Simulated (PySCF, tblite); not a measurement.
**C₅H₁₃BGe: geometry, infrared bands and NMR shifts**

Wanted: the infrared bands and NMR shifts of C₅H₁₃BGe (`C/C=C\C[B](C)[GeH3]`), by calculation.

The runs use tblite 0.8.0 and PySCF 2.14.0, with density-fitted response routines of our own; the level of theory stands in each step. All values are computed, except where a source is named. Atoms count from 0, in the outputs and in this text.

## (1) The molecule as given

20 atoms, charge 0, multiplicity 1; geometry from: force field or distance geometry start.

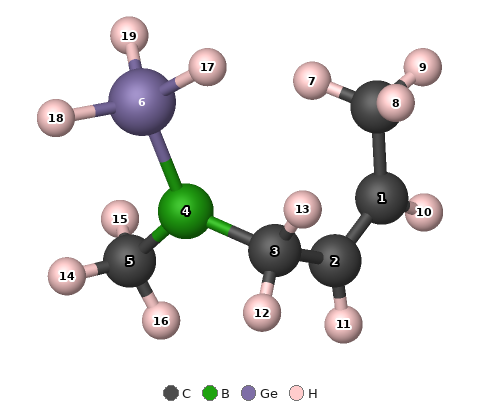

As it starts; carbon dark grey, boron green, germanium purple, hydrogen pink, atoms numbered.

## (2) Optimising the geometry with GFN2-xTB

What the job is given:

```
{"job": {"kind": "relax", "xc": "GFN2-xTB", "basis": "xTB"}, "charge": 0, "multiplicity": 1}
C     -2.069200    -0.035400     1.017700
C     -2.200900    -0.278400    -0.466600
C     -1.303600     0.168600    -1.360300
C     -0.092900     0.994900    -1.032300
B      1.091600     0.060500    -0.478100
C      1.692400    -1.097700    -1.392800
Ge     1.885400     0.405400     1.337800
H     -1.143500    -0.489600     1.416900
H     -2.070400     1.054600     1.227200
H     -2.948300    -0.488900     1.546800
H     -3.050800    -0.859100    -0.811000
H     -1.496900    -0.055400    -2.409500
H      0.262200     1.494800    -1.934100
H     -0.336000     1.776800    -0.287500
H      2.773700    -0.897600    -1.558200
H      1.570300    -2.068900    -0.859800
H      1.177100    -1.131900    -2.365700
H      1.139000     1.578500     2.013800
H      3.388200     0.748600     1.199800
H      1.727500    -0.869100     2.216500
```

The run is started by

```bash
$ OMP_NUM_THREADS=1 python probes_run.py task.json out
```

The driver reads the jobs from task.json and runs them one after another.

Log:

```text
step      E/eV     max force
  0    -555.75919    1.006
  1    -555.84943    0.749
  2    -555.93302    0.788
  3    -555.96690    0.407
  4    -555.99037    0.287
  5    -556.00527    0.260
  6    -556.01644    0.304
  7    -556.02477    0.248
  8    -556.03019    0.143
  9    -556.03374    0.135
 10    -556.03651    0.134
 11    -556.03887    0.160
 12    -556.04055    0.116
 13    -556.04145    0.052
 14    -556.04191    0.047
 15    -556.04219    0.056
 16    -556.04240    0.054
 17    -556.04262    0.046
 18    -556.04287    0.039
 19    -556.04314    0.037
 20    -556.04335    0.027
 21    -556.04351    0.030
 22    -556.04365    0.038
 23    -556.04383    0.040
 24    -556.04406    0.035
 25    -556.04428    0.039
 26    -556.04446    0.035
 27    -556.04461    0.035
 28    -556.04473    0.026
 29    -556.04482    0.019
 30    -556.04488    0.016
 31    -556.04494    0.023
 32    -556.04501    0.026
 33    -556.04509    0.019
 34    -556.04515    0.017
 35    -556.04521    0.023
 36    -556.04529    0.033
 37    -556.04539    0.033
 38    -556.04550    0.025
 39    -556.04558    0.023
 40    -556.04565    0.025
 41    -556.04572    0.032
 42    -556.04581    0.027
 43    -556.04590    0.021
 44    -556.04598    0.021
 45    -556.04608    0.026
 46    -556.04621    0.034
 47    -556.04633    0.026
 48    -556.04640    0.019
 49    -556.04644    0.017
 50    -556.04648    0.016
 51    -556.04652    0.020
 52    -556.04656    0.016
 53    -556.04659    0.011
 54    -556.04661    0.011
 55    -556.04663    0.015
 56    -556.04667    0.022
 57    -556.04670    0.020
 58    -556.04674    0.018
 59    -556.04678    0.018
 60    -556.04684    0.022
 61    -556.04693    0.030
 62    -556.04703    0.029
 63    -556.04711    0.017
 64    -556.04717    0.017
 65    -556.04722    0.021
 66    -556.04728    0.026
 67    -556.04734    0.019
 68    -556.04739    0.015
 69    -556.04744    0.017
 70    -556.04749    0.031
 71    -556.04756    0.035
 72    -556.04763    0.027
 73    -556.04771    0.021
 74    -556.04781    0.029
 75    -556.04796    0.042
 76    -556.04819    0.050
 77    -556.04845    0.038
 78    -556.04869    0.037
 79    -556.04890    0.037
 80    -556.04909    0.047
 81    -556.04928    0.044
 82    -556.04942    0.027
 83    -556.04947    0.036
 84    -556.04957    0.036
 85    -556.04964    0.026
 86    -556.04981    0.019
 87    -556.04987    0.017
 88    -556.04993    0.018
 89    -556.05000    0.021
 90    -556.05010    0.020
 91    -556.05022    0.023
 92    -556.05033    0.022
 93    -556.05042    0.021
 94    -556.05048    0.018
 95    -556.05056    0.018
 96    -556.05068    0.026
 97    -556.05083    0.031
 98    -556.05100    0.038
 99    -556.05114    0.041
100    -556.05131    0.037
101    -556.05154    0.038
102    -556.05181    0.049
103    -556.05234    0.058
104    -556.05297    0.062
105    -556.05374    0.069
106    -556.05472    0.091
107    -556.05528    0.097
108    -556.05033    0.294
109    -556.05684    0.080
110    -556.05748    0.046
111    -556.05840    0.043
112    -556.05875    0.065
113    -556.05897    0.057
114    -556.05938    0.033
115    -556.05972    0.030
116    -556.06021    0.042
117    -556.06055    0.049
118    -556.06089    0.045
119    -556.06125    0.038
120    -556.06160    0.041
121    -556.06190    0.034
122    -556.06213    0.049
123    -556.06240    0.029
124    -556.06267    0.032
125    -556.06287    0.026
126    -556.06308    0.045
127    -556.06324    0.027
128    -556.06337    0.022
129    -556.06345    0.019
130    -556.06353    0.022
131    -556.06362    0.022
132    -556.06370    0.021
133    -556.06379    0.023
134    -556.06388    0.019
135    -556.06401    0.026
136    -556.06420    0.028
137    -556.06448    0.046
138    -556.06482    0.049
139    -556.06532    0.046
140    -556.06593    0.042
141    -556.06622    0.039
142    -556.06666    0.033
143    -556.06697    0.035
144    -556.06728    0.035
145    -556.06752    0.039
146    -556.06773    0.034
147    -556.06794    0.034
148    -556.06815    0.035
149    -556.06844    0.026
150    -556.06859    0.029
151    -556.06881    0.038
152    -556.06902    0.039
153    -556.06933    0.041
154    -556.06969    0.049
155    -556.07012    0.053
156    -556.07059    0.050
157    -556.07118    0.053
158    -556.07158    0.080
159    -556.07219    0.088
160    -556.07276    0.057
161    -556.07348    0.048
162    -556.07418    0.059
163    -556.07478    0.164
164    -556.07586    0.083
165    -556.07675    0.047
166    -556.07766    0.090
167    -556.07835    0.066
168    -556.07914    0.066
169    -556.07983    0.046
170    -556.08024    0.068
171    -556.08065    0.043
172    -556.08107    0.072
173    -556.08160    0.052
174    -556.08194    0.050
175    -556.08228    0.039
176    -556.08260    0.073
177    -556.08311    0.054
178    -556.08360    0.068
179    -556.08416    0.053
180    -556.08455    0.085
181    -556.08519    0.047
182    -556.08563    0.082
183    -556.08611    0.039
184    -556.08638    0.065
185    -556.08672    0.040
186    -556.08718    0.074
187    -556.08763    0.045
188    -556.08780    0.115
189    -556.08853    0.062
190    -556.08885    0.037
191    -556.08913    0.058
192    -556.08937    0.042
193    -556.08956    0.034
194    -556.08972    0.027
195    -556.08994    0.026
196    -556.09007    0.031
197    -556.09016    0.028
198    -556.09024    0.023
199    -556.09032    0.020
200    -556.09043    0.020
201    -556.09050    0.017
202    -556.09062    0.021
203    -556.09074    0.017
204    -556.09085    0.024
205    -556.09095    0.033
206    -556.09103    0.021
207    -556.09112    0.016
208    -556.09118    0.015
209    -556.09130    0.016
210    -556.09140    0.019
211    -556.09149    0.024
212    -556.09158    0.043
213    -556.09169    0.030
214    -556.09200    0.031
215    -556.09231    0.037
216    -556.09258    0.035
217    -556.09282    0.027
218    -556.09305    0.029
219    -556.09329    0.037
220    -556.09348    0.032
221    -556.09360    0.025
222    -556.09366    0.019
223    -556.09371    0.015
224    -556.09375    0.015
225    -556.09379    0.016
226    -556.09383    0.014
227    -556.09386    0.013
228    -556.09390    0.013
229    -556.09393    0.014
230    -556.09398    0.017
231    -556.09404    0.017
232    -556.09410    0.015
233    -556.09416    0.016
234    -556.09421    0.013
235    -556.09426    0.022
236    -556.09432    0.021
237    -556.09439    0.019
238    -556.09446    0.016
239    -556.09451    0.012
240    -556.09457    0.018
241    -556.09466    0.030
242    -556.09476    0.034
243    -556.09485    0.027
244    -556.09492    0.017
245    -556.09496    0.017
246    -556.09501    0.016
247    -556.09508    0.020
248    -556.09515    0.022
249    -556.09520    0.012
250    -556.09524    0.020
251    -556.09528    0.015
252    -556.09531    0.010
253    -556.09533    0.009
```

The steps of the relaxation: (not every step is listed)

```
step  energy from step 0 (eV)  largest force (eV/Å)
   0                   0.0000                1.0059
   1                  -0.0902                0.7491
   2                  -0.1738                0.7883
   3                  -0.2077                0.4068
   4                  -0.2312                0.2867
   5                  -0.2461                0.2603
   6                  -0.2572                0.3044
   7                  -0.2656                0.2475
   8                  -0.2710                0.1431
  32                  -0.2858                0.0260
  56                  -0.2875                0.0216
  80                  -0.2899                0.0473
 104                  -0.2938                0.0618
 128                  -0.3042                0.0222
 152                  -0.3098                0.0392
 176                  -0.3234                0.0732
 200                  -0.3312                0.0204
 224                  -0.3346                0.0151
 248                  -0.3360                0.0222
 249                  -0.3360                0.0119
 250                  -0.3361                0.0198
 251                  -0.3361                0.0149
 252                  -0.3361                0.0100
 253                  -0.3361                0.0088
```

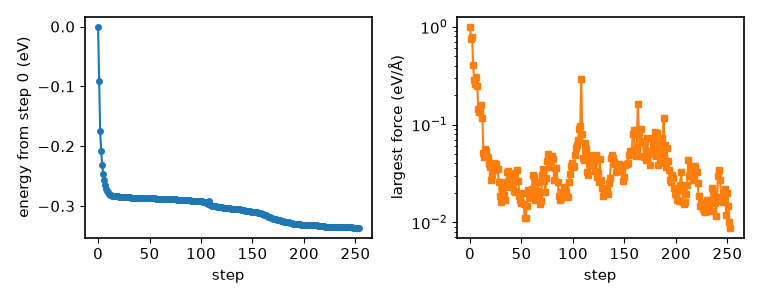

Energy and force, step by step.

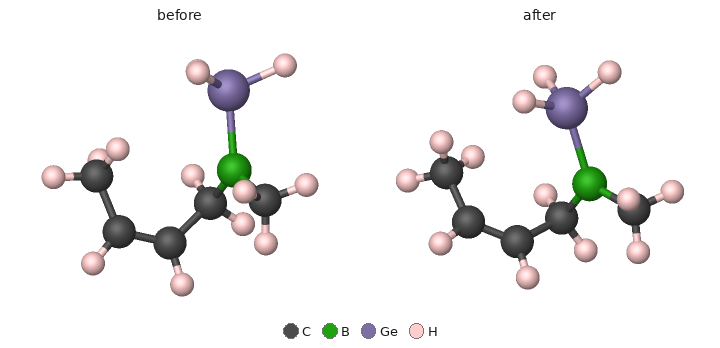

The geometry before (left) and after (right).

Distances of close pairs at the start and the end, largest changes first:

```
   bond  before (Å)  after (Å)  change (Å)
Ge6–H19       1.556      1.500      -0.056
Ge6–H18       1.548      1.501      -0.046
Ge6–H17       1.546      1.501      -0.045
  C3–B4       1.607      1.573      -0.035
  C0–H9       1.122      1.089      -0.033
  B4–C5       1.593      1.569      -0.024
 C5–H15       1.115      1.091      -0.024
  C0–H8       1.110      1.087      -0.023
```

The next job starts from the end point, and lists it.

## (3) Infrared spectrum with GFN2-xTB

What the job is given:

```
{"job": {"kind": "ir", "xc": "GFN2-xTB", "basis": "xTB"}, "charge": 0, "multiplicity": 1}
C     -2.068154     0.337290     1.198257
C     -2.008914    -0.419606    -0.084631
C     -1.212739    -0.179072    -1.119873
C     -0.179224     0.913320    -1.226106
B      1.077836     0.122508    -0.708649
C      1.961781    -0.697419    -1.713237
Ge     1.527154     0.061923     1.258481
H     -1.651725    -0.268458     2.005025
H     -1.504890     1.265398     1.150096
H     -3.102518     0.562645     1.454658
H     -2.710569    -1.242227    -0.154634
H     -1.268797    -0.830174    -1.982531
H     -0.120667     1.240307    -2.264900
H     -0.466110     1.767291    -0.612175
H      2.920670    -0.185049    -1.823772
H      2.205849    -1.691007    -1.334643
H      1.543513    -0.806967    -2.712438
H      1.138085     1.242450     2.099242
H      2.986324    -0.098982     1.572595
H      0.927946    -1.083491     2.019835
```

Log:

```text
mode    cm-1     km/mol
  1      38.6      1.39
  2      66.5      0.76
  3      75.8      3.01
  4      85.8      0.88
  5     108.1      2.99
  6     140.0      0.29
  7     164.6      3.06
  8     207.7      1.14
  9     265.6     27.46
 10     328.3      1.76
 11     377.4     21.84
 12     446.6     19.91
 13     454.1     55.62
 14     484.9      0.88
 15     564.0      1.13
 16     733.9     38.80
 17     772.7     48.27
 18     832.1     38.63
 19     836.5    429.79
 20     864.4      0.62
 21     908.6    113.73
 22     912.4    111.52
 23     929.4      3.18
 24     935.4      0.95
 25    1010.5     55.72
 26    1039.6      1.62
 27    1046.5     47.43
 28    1087.8     27.71
 29    1136.7     69.62
 30    1149.8     29.39
 31    1190.2     41.57
 32    1271.6      0.23
 33    1351.8     19.27
 34    1383.4     33.67
 35    1401.6     11.64
 36    1464.5      8.83
 37    1472.4      8.15
 38    1475.0      2.89
 39    1484.7      3.09
 40    1493.1      1.73
 41    1705.6      6.02
 42    1955.4    284.56
 43    2030.2    504.03
 44    2033.7    557.45
 45    2969.3     17.08
 46    2976.8     15.37
 47    2978.9     48.30
 48    2986.3     25.03
 49    2994.3     30.37
 50    3013.6     32.29
 51    3018.0     37.09
 52    3033.5      5.18
 53    3043.4     33.32
 54    3057.7     99.04
```

The strongest bands and the atoms that carry them (share of the mass-weighted mode):

```
cm⁻¹  km/mol                         atoms
 836   429.8  H19 33 %, H17 31 %, H18 27 %
 909   113.7  H17 44 %, H19 33 %, H18 20 %
 912   111.5  H18 48 %, H19 28 %, H17 22 %
1137    69.6              B4 53 %, C3 13 %
1955   284.6  H17 34 %, H19 33 %, H18 32 %
2030   504.0            H19 64 %, H18 25 %
2034   557.5            H17 55 %, H18 42 %
3058    99.0            H11 64 %, H10 23 %
```

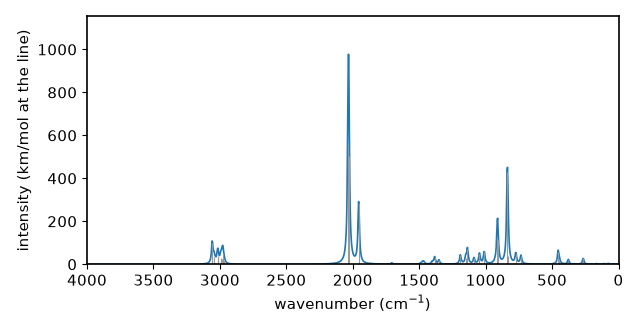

The infrared spectrum from these modes, unscaled. Lines are broadened to a width of 14 cm⁻¹ (Lorentzian).

## (4) Shielding tensors: PBE0/pcSseg-1

Settings changed since step 3:

```diff
@@ -1,2 +1,2 @@
-{"job": {"kind": "ir", "xc": "GFN2-xTB", "basis": "xTB"}, "charge": 0, "multiplicity": 1}
+{"job": {"kind": "nmr", "xc": "PBE0", "basis": "pcSseg-1"}, "charge": 0, "multiplicity": 1}
 C     -2.068154     0.337290     1.198257
```

Method: GIAO PBE0/pcSseg-1 NMR shielding, non-relativistic, gas phase.

Log:

```text
coarse grid: 70632 points
cycle   1  E = -2299.2955181652  dE = -1.131e-01  |g| = 9.208e-01  |ddm| = 3.958e+00
cycle   2  E = -2299.2795615247  dE =  1.596e-02  |g| = 9.025e-01  |ddm| = 1.039e+00
cycle   3  E = -2299.3796607692  dE = -1.001e-01  |g| = 8.286e-02  |ddm| = 6.419e-01
cycle   4  E = -2299.3806430942  dE = -9.823e-04  |g| = 3.217e-02  |ddm| = 1.035e-01
cycle   5  E = -2299.3808988479  dE = -2.558e-04  |g| = 9.638e-03  |ddm| = 3.586e-02
cycle   6  E = -2299.3809221822  dE = -2.333e-05  |g| = 1.644e-03  |ddm| = 9.312e-03
cycle   7  E = -2299.3809228117  dE = -6.295e-07  |g| = 5.295e-04  |ddm| = 1.859e-03
final grid: 150128 points
cycle   8  E = -2299.3808463196  dE = -2.189e-07  |g| = 5.968e-04  |ddm| = 3.313e-03
cycle   9  E = -2299.3808462808  dE =  3.872e-08  |g| = 7.182e-04  |ddm| = 1.151e-03
cycle  10  E = -2299.3808464083  dE = -1.275e-07  |g| = 9.473e-05  |ddm| = 6.338e-04
cycle  11  E = -2299.3808464106  dE = -2.255e-09  |g| = 2.106e-05  |ddm| = 9.797e-05
cycle  12  E = -2299.3808464107  dE = -1.032e-10  |g| = 6.220e-06  |ddm| = 2.347e-05
converged SCF energy = -2299.3808464107

GIAO shielding tensors (ppm)
atom      isotropic    diamagn.    paramagn.     s11        s22        s33       span
  0 C      168.548     250.645     -82.097    150.410    174.286    180.949     30.539
  1 C       41.584     256.100    -214.515    -75.419     41.090    159.083    234.501
  2 C       67.246     260.504    -193.259    -36.755     84.262    154.229    190.984
  3 C      146.102     252.272    -106.170    110.909    157.578    169.820     58.911
  4 B       13.793     190.929    -177.136    -57.399    -24.116    122.895    180.294
  5 C      165.650     252.482     -86.832    140.032    173.833    183.086     43.053
  6 Ge    1696.443    2756.694   -1060.252   1596.875   1731.143   1761.310    164.436
  7 H       29.949      31.192      -1.243     25.460     29.481     34.906      9.446
  8 H       29.639      32.696      -3.057     26.658     30.218     32.042      5.385
  9 H       29.875      27.999       1.876     25.466     27.176     36.982     11.516
 10 H       25.496      31.362      -5.867     22.978     25.442     28.068      5.091
 11 H       26.609      33.449      -6.840     23.066     27.955     28.806      5.740
 12 H       28.965      31.487      -2.522     26.092     26.678     34.127      8.035
 13 H       28.359      32.908      -4.549     25.619     28.309     31.150      5.531
 14 H       30.695      28.946       1.750     26.458     29.466     36.162      9.705
 15 H       30.057      30.764      -0.707     26.191     29.808     34.171      7.980
 16 H       30.341      31.207      -0.866     26.410     29.320     35.293      8.883
 17 H       28.831      30.494      -1.664     21.791     24.740     39.961     18.170
 18 H       28.699      30.185      -1.486     21.808     23.561     40.728     18.920
 19 H       28.673      30.705      -2.032     22.152     24.444     39.422     17.269
```

It took 96 s on 1 thread of Intel Xeon at 2.70GHz, shared host; peak memory 1 GiB.

The references, computed at this level on geometries of the same kind, shield at (ppm): 1H TMS 31.72, 13C TMS 186.9, 11B BF3·OEt2 100.1, 73Ge GeMe4 1331. Their shielding less the atom's gives the shift. The references are single molecules in the gas phase. Atoms listed in one row are averaged.

```
        atoms                                 environment  σ (ppm)  δ (ppm)
           C1                                   alkene CH     41.6    145.3
           C2                                   alkene CH     67.2    119.7
           C3                 allylic sp3 CH2 bonded to B    146.1     40.8
           C5                   methyl carbon bonded to B    165.7     21.3
           C0                       allylic methyl carbon    168.5     18.4
          H10                    hydrogen on an alkene CH    25.50     6.22
          H11                    hydrogen on an alkene CH    26.61     5.11
     H12, H13  hydrogen on an allylic sp3 CH2 bonded to B    28.66     3.05
H17, H18, H19         hydrogen on a germanium bonded to B    28.73     2.98
   H7, H8, H9        hydrogen on an allylic methyl carbon    29.82     1.90
H14, H15, H16     hydrogen on a methyl carbon bonded to B    30.36     1.35
           B4                     boron bonded to 2 C, Ge     13.8     86.3
          Ge6                  germanium bonded to B, 3 H     1696     -365
```

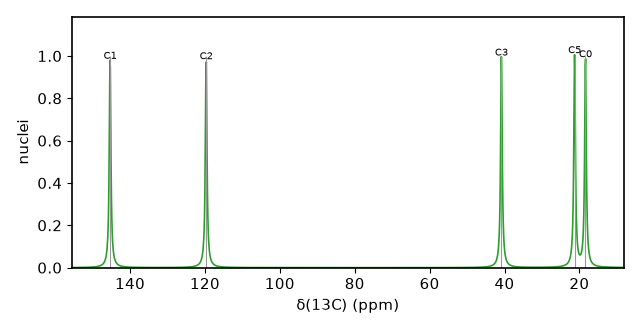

13C lines at the computed shifts, without couplings. Lines are broadened to a width of 0.51 ppm (Lorentzian).

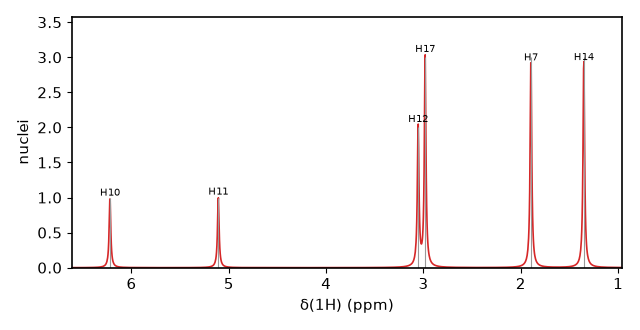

1H lines at the computed shifts, without couplings. Lines are broadened to a width of 0.02 ppm (Lorentzian).

Charges from the same density, by scheme (e):

```
atoms  Mulliken    IAO  Hirshfeld  ESP fit
   C0     -0.24  -0.43      -0.11    -0.14
   C1     -0.20  -0.13      -0.03    -0.10
   C2     -0.26  -0.14      -0.04    -0.22
   C3     -0.31  -0.40      -0.15    -0.36
   B4      0.22   0.10       0.13     0.48
   C5     -0.49  -0.56      -0.19    -0.77
  Ge6      0.02   0.29       0.20    -0.03
```

IAO charges:

C0 -0.43; C1 -0.13; C2 -0.14; C3 -0.40; B4 0.10; C5 -0.56; Ge6 0.29; H7 0.16; H8 0.14; H9 0.15; H10 0.15; H11 0.15; H12 0.15; H13 0.14; H14 0.17; H15 0.16; H16 0.14; H17 -0.09; H18 -0.08; H19 -0.08

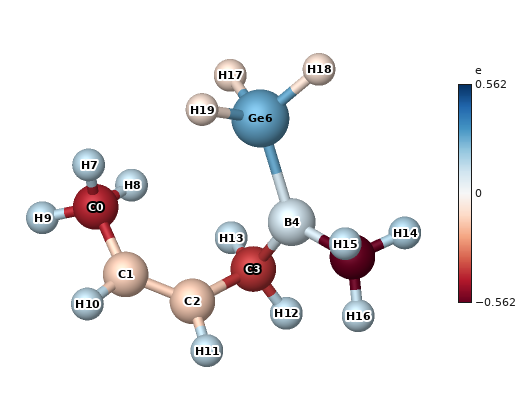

IAO charges, as colours on the atoms.

Mayer bond orders: C0–C1 1.08, C1–C2 1.89, C2–C3 1.01, C3–B4 0.97, B4–C5 1.08, B4–Ge6 0.92.

## (5) Results

```
                                                              quantity                                   value
                             strongest single infrared mode (GFN2-xTB)                   2034 cm⁻¹, 557 km/mol
                                          zero-point energy (GFN2-xTB)                           99.8 kcal/mol
                                13C shifts against TMS (PBE0/pcSseg-1)      145.3, 119.7, 40.8, 21.3, 18.4 ppm
1H shifts against TMS (PBE0/pcSseg-1, means over atoms taken as alike)  6.22, 5.11, 3.05, 2.98, 1.90, 1.35 ppm
                           11B shifts against BF3·OEt2 (PBE0/pcSseg-1)                                86.3 ppm
                             73Ge shifts against GeMe4 (PBE0/pcSseg-1)                                -365 ppm
```

What this shows: Relaxing lowered the energy by 0.336 eV in 253 steps; the close pair that moved most is Ge6–H19, from 1.556 to 1.500 Å. No mode is imaginary among the 54: a minimum at this level. GFN2-xTB is a fitted tight-binding method: band positions and strengths are rough. Its intensities can rank the bands wrongly. At PBE0/pcSseg-1: The largest span, 235 ppm, is at C1, where the paramagnetic term is -215 ppm. Spin-orbit coupling is left out, which matters for shieldings and couplings at and beside the heavy atoms.
